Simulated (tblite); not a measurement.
**Molecular dynamics of C$_{10}$H$_{13}$F$_{6}$N$_{2}$P**

System: C$_{10}$H$_{13}$F$_{6}$N$_{2}$P, SMILES CC[n+]1cn(C)c2ccccc21.F[P@OH9-](F)(F)(F)(F)F.
Method: GFN2-xTB Langevin dynamics, gas phase (tblite 0.8.0).

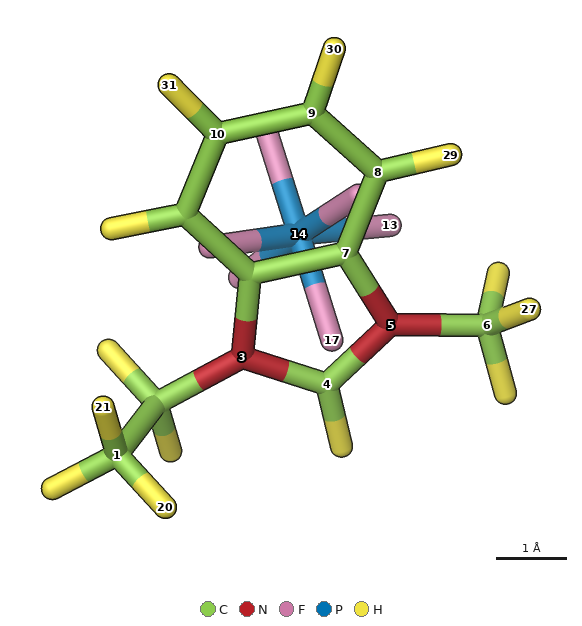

Fig. 1: The input geometry (stick view, seen at a tilt; atoms are numbered from 1 in the order of the input). Bond lengths as drawn: C–C 1.38 to 1.53 Å, C–H 1.07 to 1.09 Å, C–N 1.33 to 1.44 Å and F–P 1.60 to 1.66 Å.

### Input
```
{"job": {"kind": "md", "xc": "GFN2-xTB", "basis": "xTB", "temperature": 300, "steps": 1000, "every": 50}, "charge": 0, "multiplicity": 1}
C     -3.094727     0.453139     1.146697
C     -2.461029     0.415775    -0.240236
N     -1.097677    -0.048339    -0.175383
C     -0.660067    -1.246470    -0.534944
N      0.656894    -1.338811    -0.418318
C      1.474964    -2.418355    -0.891944
C      1.122293    -0.122129     0.028714
C      2.404149     0.343372     0.285250
C      2.519468     1.651705     0.704640
C      1.401858     2.475406     0.858413
C      0.124508     2.023596     0.602400
C     -0.003779     0.705688     0.185694
F      0.719749    -0.735011    -4.816105
P     -0.021754     0.244211    -3.780658
F      1.239789     0.070827    -2.738997
F     -1.306848     0.376293    -4.728842
F     -0.711023    -1.080346    -3.055580
F     -0.763905     1.165890    -2.639160
F      0.661168     1.543826    -4.415727
H     -3.104864    -0.539996     1.590990
H     -2.543679     1.119801     1.805377
H     -4.117922     0.809322     1.072280
H     -2.448711     1.407924    -0.695489
H     -3.012249    -0.252900    -0.902908
H     -1.290924    -2.035473    -0.897703
H      1.944982    -2.112203    -1.828718
H      2.243398    -2.656562    -0.157507
H      0.855288    -3.291627    -1.079709
H      3.268792    -0.281470     0.138842
H      3.497540     2.060209     0.903124
H      1.546355     3.497102     1.172400
H     -0.729967     2.672817     0.697625
```

The first line tells a small driver script what to run in tblite; the rest is the geometry in Å.

Machine: 1 CPU thread, shared host.

Launch command:
```bash
OMP_NUM_THREADS=1 python <driver script> task.json out
```

### Output
```
t/fs     T/K      E/eV
    0.0   221.3  -1772.05846
   25.0   177.5  -1771.52467
   50.0   206.3  -1771.48669
   75.0   154.2  -1771.25697
  100.0   218.2  -1771.04642
  125.0   272.5  -1771.02500
  150.0   260.3  -1771.05864
  175.0   234.9  -1771.11951
  200.0   247.7  -1771.16822
  225.0   243.0  -1770.88613
  250.0   291.3  -1771.06561
  275.0   261.5  -1771.15961
  300.0   257.3  -1771.02971
  325.0   240.9  -1770.98836
  350.0   232.0  -1770.98360
  375.0   244.6  -1771.07566
  400.0   293.2  -1771.08547
  425.0   268.3  -1771.00541
  450.0   304.0  -1770.88916
  475.0   313.5  -1770.96139
  500.0   281.9  -1770.95530
```

### Trajectory as extended XYZ (Å, eV, eV/Å), 7 of the 21 frames kept, from step=0 to step=20
```
32
Properties=species:S:1:pos:R:3:forces:R:3 step=0 time_fs=0.0 energy=-1772.05846 temperature=221.3
C    -3.0947    0.4531    1.1467    0.0016   0.0016   0.0047
C    -2.4610    0.4158   -0.2402   -0.0093   0.0043   0.0061
N    -1.0977   -0.0483   -0.1754   -0.0090   0.0012  -0.0009
C    -0.6601   -1.2465   -0.5349   -0.0009   0.0046  -0.0069
N     0.6569   -1.3388   -0.4183   -0.0042  -0.0109   0.0095
C     1.4750   -2.4184   -0.8919    0.0098  -0.0063  -0.0001
C     1.1223   -0.1221    0.0287   -0.0022   0.0023  -0.0086
C     2.4041    0.3434    0.2852   -0.0026   0.0002   0.0038
C     2.5195    1.6517    0.7046    0.0012   0.0083  -0.0017
C     1.4019    2.4754    0.8584   -0.0028   0.0089   0.0005
C     0.1245    2.0236    0.6024   -0.0026   0.0023  -0.0021
C    -0.0038    0.7057    0.1857   -0.0094  -0.0014   0.0039
F     0.7197   -0.7350   -4.8161   -0.0041   0.0065  -0.0090
P    -0.0218    0.2442   -3.7807   -0.0062  -0.0024   0.0019
F     1.2398    0.0708   -2.7390    0.0051   0.0020   0.0019
F    -1.3068    0.3763   -4.7288   -0.0129   0.0051  -0.0019
F    -0.7110   -1.0803   -3.0556   -0.0027  -0.0068   0.0017
F    -0.7639    1.1659   -2.6392    0.0111  -0.0086   0.0025
F     0.6612    1.5438   -4.4157    0.0018  -0.0048   0.0183
H    -3.1049   -0.5400    1.5910   -0.0142   0.0043  -0.0055
H    -2.5437    1.1198    1.8054   -0.0019  -0.0007   0.0014
H    -4.1179    0.8093    1.0723    0.0102  -0.0070  -0.0059
H    -2.4487    1.4079   -0.6955   -0.0064  -0.0004  -0.0019
H    -3.0122   -0.2529   -0.9029    0.0029   0.0052   0.0004
H    -1.2909   -2.0355   -0.8977    0.0043   0.0040  -0.0102
H     1.9450   -2.1122   -1.8287    0.0110  -0.0115  -0.0055
H     2.2434   -2.6566   -0.1575    0.0039  -0.0002   0.0061
H     0.8553   -3.2916   -1.0797   -0.0029   0.0002   0.0003
H     3.2688   -0.2815    0.1388    0.0144   0.0003  -0.0031
H     3.4975    2.0602    0.9031    0.0147  -0.0047   0.0012
H     1.5464    3.4971    1.1724    0.0028   0.0081   0.0005
H    -0.7300    2.6728    0.6976   -0.0007  -0.0038  -0.0013
32
Properties=species:S:1:pos:R:3:forces:R:3 step=3 time_fs=75.0 energy=-1771.25697 temperature=154.2
C    -3.2184    0.2848    1.0881    1.2854  -0.3685   0.3897
C    -2.5173    0.2971   -0.3239   -0.6222  -0.0844   1.6868
N    -1.1535   -0.0916   -0.2383    2.4037  -0.6150  -0.0991
C    -0.6325   -1.2946   -0.5433    0.1414   0.3863   0.3791
N     0.6988   -1.3447   -0.3924   -0.9728  -0.0749  -0.1904
C     1.6185   -2.3761   -0.7819   -0.2007  -0.3140  -0.9792
C     1.1290   -0.0961   -0.0134   -2.6789  -0.0752  -0.1958
C     2.3522    0.4292    0.2193    1.7056   0.4963  -0.1126
C     2.4365    1.7773    0.4438   -1.9201   0.8455   0.1641
C     1.2586    2.6137    0.4569    2.8530   0.7520  -0.0351
C     0.0379    2.0910    0.2630   -2.1975  -0.5065  -0.6966
C    -0.0418    0.7206    0.0375   -0.1823  -0.6834   0.3372
F     0.6435   -0.8674   -4.5549    0.6948   0.2616  -1.0385
P    -0.0646    0.2394   -3.6781    0.9728   1.0431   1.7436
F     1.2188    0.1349   -2.5985   -0.2386  -0.3484  -0.3782
F    -1.2860    0.3955   -4.6451   -0.5225   0.0811  -0.4458
F    -0.7806   -1.0553   -2.9519   -0.4638   0.1371   0.4661
F    -0.7513    1.2290   -2.5327   -0.5252  -0.4091  -0.2126
F     0.6346    1.5959   -4.2316    0.0701  -0.7112  -0.6378
H    -3.2156   -0.7216    1.5656    0.3141   0.4585  -0.6171
H    -2.7052    0.9514    1.8301   -0.5112  -0.3590  -0.9061
H    -4.2568    0.5250    1.0037   -0.3715   0.5128  -0.1921
H    -2.5830    1.2386   -0.8255    0.0663   0.9351   0.0701
H    -3.0457   -0.3631   -0.9654   -0.3774  -0.9786  -0.5379
H    -1.2367   -2.1111   -0.8774    0.0018  -0.2012   0.0133
H     2.2084   -2.0147   -1.6432   -0.3368  -0.0116   0.1058
H     2.3234   -2.5009    0.0208    0.1506  -0.4969   0.4116
H     1.1187   -3.3215   -1.1164    0.3128   0.8937   0.6225
H     3.2878   -0.0999    0.0896   -0.2578  -0.2702   0.1324
H     3.4077    2.1632    0.5789    0.6098   0.7335   0.1336
H     1.4052    3.7118    0.4958   -0.1143  -0.9008   0.1796
H    -0.9010    2.6572    0.0998    0.9113  -0.1276   0.4394
32
Properties=species:S:1:pos:R:3:forces:R:3 step=7 time_fs=175.0 energy=-1771.11951 temperature=234.9
C    -3.3579    0.4788    0.6411    0.0634   0.6336   2.2169
C    -2.4759    0.1302   -0.4928   -0.1242   1.1763  -1.5374
N    -1.1477   -0.2361   -0.1613    1.8863   0.5631   0.5976
C    -0.5671   -1.4349   -0.2411   -1.7119  -0.5657  -0.3256
N     0.7433   -1.3870   -0.1369   -0.3191  -0.5621   0.4830
C     1.6221   -2.4800   -0.4015   -0.4900  -1.0960  -0.4180
C     1.0603   -0.0933    0.1023    1.8631   1.5358  -0.5604
C     2.3425    0.5320    0.0820   -1.7022  -0.3060   0.4292
C     2.3633    1.8969    0.1039    1.4469   0.2788  -0.7598
C     1.2269    2.6875    0.0827   -0.5929   0.8171   0.9841
C    -0.0191    2.1132    0.0754   -0.1200  -1.7569   0.1080
C    -0.0983    0.6752    0.0358   -0.3734   1.0485   0.0119
F     0.7288   -0.8910   -4.7698    0.2755   0.5526   0.9143
P     0.0744    0.1649   -3.6947    0.1577   0.2790   0.7722
F     1.3346    0.0075   -2.5731   -0.8075  -0.1926  -0.9087
F    -1.1493    0.3168   -4.6493   -0.9844   0.2248  -0.5762
F    -0.7060   -1.1124   -2.9495    0.4768   0.4043   0.1904
F    -0.7148    1.2445   -2.5965    0.6248  -0.9831  -0.5121
F     0.7876    1.4575   -4.3208    0.2908  -0.3764   0.0152
H    -3.4738   -0.4077    1.2711   -0.5974   0.1385  -0.0642
H    -2.8076    1.1909    1.2741   -0.1665   0.0307   0.0111
H    -4.3078    0.9887    0.4105    0.4871  -0.7459  -0.2278
H    -2.3886    1.0400   -1.1327   -0.0422  -0.6962  -0.0013
H    -2.8938   -0.6792   -1.0424   -0.3920  -0.5937  -0.7764
H    -1.1619   -2.3458   -0.3937    0.5108   0.5554  -0.0529
H     1.9650   -2.4033   -1.4501   -0.1962  -0.1379   0.3532
H     2.4882   -2.4854    0.2377    0.2531   0.1737   0.3259
H     1.0659   -3.4515   -0.2399    0.5660   0.9988  -0.3318
H     3.1793   -0.1040    0.1097    0.9578  -0.2522  -0.1545
H     3.2861    2.4687   -0.0732   -0.1586  -0.6778   0.4872
H     1.4166    3.7726    0.2704   -0.6707  -0.9693  -0.6439
H    -0.9300    2.6548    0.0577   -0.4108   0.5006  -0.0493
32
Properties=species:S:1:pos:R:3:forces:R:3 step=10 time_fs=250.0 energy=-1771.06561 temperature=291.3
C    -3.2155    0.7419    0.6279    0.0984   0.0667  -2.6646
C    -2.3834    0.1125   -0.5377   -1.4649  -0.4609   0.7223
N    -1.0531   -0.1307   -0.0828    0.3187  -0.6127  -0.3150
C    -0.5389   -1.3572   -0.0980   -0.6038  -0.9863  -0.0607
N     0.7848   -1.3183    0.0081    0.4777   0.0397  -0.0087
C     1.6958   -2.4220   -0.1539   -0.4741  -0.2872   0.9778
C     1.1769    0.0132    0.0497   -1.1708   0.3996   0.5026
C     2.3748    0.7140    0.0120   -0.0559  -0.2552   0.1262
C     2.3613    2.0819   -0.0331   -1.3928   0.8021   0.0296
C     1.1299    2.8137    0.0680    0.8805   0.4154  -0.4024
C    -0.0734    2.1700    0.0945    1.1076  -1.8228   0.5301
C    -0.0165    0.7592    0.1011   -0.3950   0.3737  -0.9492
F     0.8192   -1.0802   -4.6498   -0.4563   0.5683   0.1893
P     0.0575    0.0031   -3.6798    2.0200   1.1913  -0.2732
F     1.3502   -0.1136   -2.6443   -0.1657   0.0593  -0.0196
F    -1.1770    0.1568   -4.6318   -0.7859  -0.4531  -0.5631
F    -0.5969   -1.1965   -2.8564   -0.7288  -0.5880   0.4787
F    -0.6271    1.1103   -2.6732   -0.2839  -0.3821   0.6341
F     0.7466    1.3056   -4.3600    0.4423  -0.4782  -0.4011
H    -3.0083    0.2952    1.5598    0.1788  -0.1908   0.8201
H    -3.0779    1.7951    0.5451    0.3598   0.7486   0.7467
H    -4.2261    0.6087    0.3070   -0.8663  -0.3259   0.3310
H    -2.4482    0.7191   -1.4712    0.4021  -0.3051   0.8020
H    -2.8398   -0.8881   -0.7683    0.4708   0.7461   0.0386
H    -1.1754   -2.3018   -0.1721    1.1999   1.5165  -0.0258
H     1.3276   -3.0888   -0.9066   -0.0767  -0.1813  -0.7051
H     2.6329   -1.9875   -0.4157    0.6972  -0.0263  -0.3302
H     1.8116   -3.0547    0.7523   -0.1053   0.6223  -0.1367
H     3.2654    0.1466    0.0048    0.9372  -0.1776  -0.1518
H     3.2584    2.6519   -0.1918    0.1635  -0.0995   0.1778
H     1.1252    3.9199    0.0326    0.2352  -0.8649   0.0771
H    -1.0137    2.5873    0.2627   -0.9633   0.9482  -0.1768
32
Properties=species:S:1:pos:R:3:forces:R:3 step=13 time_fs=325.0 energy=-1770.98836 temperature=240.9
C    -3.1414    1.0359    0.7524    0.3075  -3.3351   0.0794
C    -2.5473    0.1568   -0.3731   -0.2915  -0.1781  -0.9501
N    -1.1201   -0.0674   -0.1879   -0.0220   0.1965  -0.4677
C    -0.5253   -1.2452   -0.2528    0.9383  -1.7525  -0.3261
N     0.8225   -1.1624   -0.0633   -3.2396   1.1449  -0.1358
C     1.7824   -2.1781   -0.0602    1.8572   0.4363   0.7282
C     1.0857    0.1827    0.0657    1.7641   0.1125  -0.0125
C     2.3421    0.8413    0.2422   -2.2355   0.2381   0.1018
C     2.2507    2.2205    0.2089    0.9080  -0.5894  -0.3072
C     1.0945    2.8929   -0.1498    0.5095   1.5106  -0.1710
C    -0.0904    2.2531   -0.2496   -1.8785   0.4891  -0.3486
C    -0.1156    0.8875   -0.1196    0.0710  -0.9926   0.6667
F     1.0262   -1.0790   -4.6093   -0.2998   0.2102  -0.1753
P     0.1481   -0.0686   -3.7035   -1.8008   0.2863  -1.1425
F     1.2347   -0.2388   -2.5640    0.9139   0.5817   0.8662
F    -1.0908    0.0044   -4.7700    0.6209  -0.2416  -0.1226
F    -0.6087   -1.3193   -2.9916   -0.4061  -0.4842   0.2719
F    -0.7989    0.9697   -2.7760    0.5522  -0.3870   0.3133
F     0.8295    1.2315   -4.3203    0.4185  -0.0183  -0.0624
H    -3.1604    0.3366    1.5874    0.5527   0.5175   0.7831
H    -2.5323    1.8707    0.8493    0.7450   1.2822   0.5817
H    -4.1651    1.2652    0.6813   -1.0600   0.5535  -0.9515
H    -2.6750    0.7164   -1.3116    0.1225  -0.3146  -0.0746
H    -2.9914   -0.8812   -0.5040    0.1824   1.3513   0.3337
H    -0.9846   -2.2202   -0.5802    0.3586   1.3503   0.7079
H     1.4323   -3.1347    0.3303   -0.0170   0.2523  -0.0293
H     2.1958   -2.2935   -1.0666   -0.0072  -0.1462   0.0607
H     2.5787   -1.6995    0.6016   -0.4678  -1.2954  -0.6852
H     3.2745    0.3629    0.4407    0.1203  -0.2931  -0.0450
H     3.1706    2.7478    0.3522    0.2217   0.4237  -0.0193
H     1.1094    3.9651   -0.4142    0.2058  -0.6745   0.4924
H    -0.9980    2.8045   -0.5076    0.3556  -0.2343   0.0398
32
Properties=species:S:1:pos:R:3:forces:R:3 step=17 time_fs=425.0 energy=-1771.00541 temperature=268.3
C    -3.2553    0.6606    0.6072   -0.0369   2.1261  -0.8457
C    -2.3806    0.5121   -0.6603   -1.4581  -1.1174   0.4462
N    -1.0968    0.1525   -0.1912    0.2946   0.8944  -0.7741
C    -0.5265   -1.0125   -0.2576   -0.8788  -2.0794  -0.3761
N     0.7495   -0.9708    0.0211    1.1472  -0.7295   1.0377
C     1.5566   -2.1005    0.4558    0.3965   0.4987   0.6253
C     1.0924    0.3449    0.2380   -1.6433   0.3248  -0.6608
C     2.2829    1.0057    0.3864    0.5552  -0.2290   0.4998
C     2.2202    2.3696    0.3638    1.7860   1.0355  -0.1721
C     1.0865    3.1157    0.1288   -0.9396  -1.1650   0.3860
C    -0.1389    2.4955    0.0073   -0.5459  -0.9877   0.3579
C    -0.1329    1.0730    0.0579    1.6177   1.5632   0.0445
F     1.0557   -1.1237   -4.6593   -0.3387  -0.5174   0.1394
P     0.1191   -0.1948   -3.7364    0.4542  -0.7231  -0.8114
F     1.1901   -0.4526   -2.4706   -0.3737   0.3462  -0.2025
F    -0.9814   -0.0590   -4.9360    0.3695  -0.1347   0.3921
F    -0.7180   -1.4683   -3.0940   -0.0355   0.2872  -0.0992
F    -0.7441    0.8565   -2.8828   -0.4458  -0.0104   0.9083
F     0.9770    1.0404   -4.2133    0.4642   0.7877  -0.3173
H    -2.9266   -0.0860    1.2583   -0.3105  -1.3064   1.0553
H    -3.0987    1.6213    1.1375    0.4007  -0.2988  -0.4044
H    -4.3100    0.7122    0.3868   -0.1887  -0.6943  -0.0982
H    -2.2521    1.4363   -1.1999   -0.4357   0.0347  -0.5054
H    -2.7474   -0.3702   -1.2817    0.2239   1.3832   0.4341
H    -1.0627   -1.9195   -0.5557    0.3350   0.4229   0.2429
H     0.9182   -2.9386    0.7818    0.1915   0.5717   0.1472
H     2.2118   -2.5300   -0.3005    0.0005   0.4403  -0.2910
H     2.1917   -1.6645    1.2855   -0.5958  -0.9469  -0.7037
H     3.2156    0.4995    0.5709    0.0289  -0.0859  -0.1378
H     3.1471    2.9674    0.4407   -0.4179  -0.6272   0.0710
H     1.1928    4.1537    0.1502   -0.1508   1.2919  -0.1938
H    -1.0740    3.0646   -0.0564    0.5302  -0.3552  -0.1943
32
Properties=species:S:1:pos:R:3:forces:R:3 step=20 time_fs=500.0 energy=-1770.95530 temperature=281.9
C    -3.4798    0.2616    0.2437    1.3660  -0.6242  -0.4983
C    -2.3997    0.5457   -0.8046   -0.3145  -0.4154   0.5037
N    -1.0862    0.3552   -0.2390   -1.6744  -0.8485  -0.4721
C    -0.6044   -0.8515   -0.0893    2.4152  -0.7695  -0.3046
N     0.7384   -0.7640    0.2262   -1.7146  -1.0742  -0.3357
C     1.7280   -1.8382    0.1888   -1.7504  -0.5656  -0.1828
C     1.0203    0.5677    0.3085    0.3926  -0.5231   0.6353
C     2.2217    1.1384    0.6753   -1.0646   1.7748  -0.0909
C     2.2138    2.5473    0.7445    1.5267  -0.7337  -0.9817
C     1.0859    3.2684    0.3433   -0.7612  -0.7905   0.1393
C    -0.1285    2.6507    0.0326   -0.3087   0.8959   0.4366
C    -0.1636    1.2840    0.0576    1.0535  -0.1543  -0.1390
F     0.9923   -1.3200   -4.6636    0.0310  -0.0522  -0.1768
P     0.1979   -0.2709   -3.7739   -0.3039   0.4504  -0.1446
F     1.2964   -0.5112   -2.5051   -0.5911   0.2460  -0.3682
F    -0.8624    0.1115   -5.0005    0.3384  -0.9324   0.8311
F    -0.6628   -1.5147   -3.1216   -0.2653   0.3573  -0.1720
F    -0.6947    0.7569   -2.8206    0.4779  -0.2380  -0.0017
F     1.0833    0.9521   -4.2648    0.4715   0.2624   0.1050
H    -3.6188   -0.8143    0.4266    0.0474   0.5794  -0.0445
H    -3.1136    0.7786    1.0876    0.0468   0.1816   1.4867
H    -4.3646    0.7342   -0.0411   -1.5065   0.3436  -0.5196
H    -2.3773    1.5489   -1.1296   -0.4661   1.3385  -0.2868
H    -2.5545   -0.0365   -1.6980    0.2327  -0.5288  -0.2321
H    -1.1760   -1.7214   -0.4225    0.6399   0.2980   0.3999
H     1.1406   -2.7694   -0.0356    0.7313   0.7654  -0.4264
H     2.4467   -1.5529   -0.5801   -0.0507  -0.4426   0.1126
H     2.1669   -2.0754    1.1492    0.3189   0.5839   0.2775
H     3.0412    0.5052    0.8648    0.8385  -0.1554   0.2559
H     3.2391    2.9957    0.8709   -1.4951  -0.0551   0.1427
H     1.0246    4.3202    0.2615    0.5886   0.8451   0.2059
H    -1.0672    3.2001   -0.1211    0.7501  -0.0187  -0.1543
```

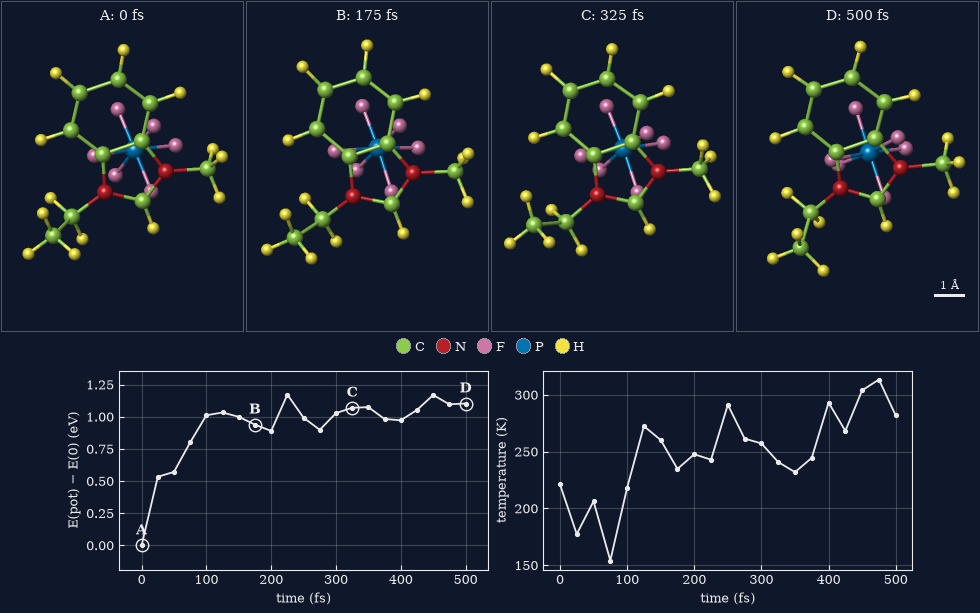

Fig. 2: Frames of the molecular dynamics (ball-and-stick, seen at a tilt) above the curves, on which the letters mark them. The trajectory kept here has 21 frames over 500 fs. The temperature starts at 221 K, ranges from 154 to 314 K and averages 272 K over the second half. The potential energy ends 1.103 eV above its first value. After an unweighted best fit of the last frame on the first, the root-mean-square displacement is 0.65 Å, and H28 has moved furthest (1.82 Å).

### Results in brief

```tsv
quantity	value
outcome	finished
mean temperature over the second half	272 K
trajectory	21 frames kept, 500 fs
wall time	38 s
peak memory	0.19 GiB
```

Hardware: one thread of Arm Neoverse N1. The machine was shared with other jobs.
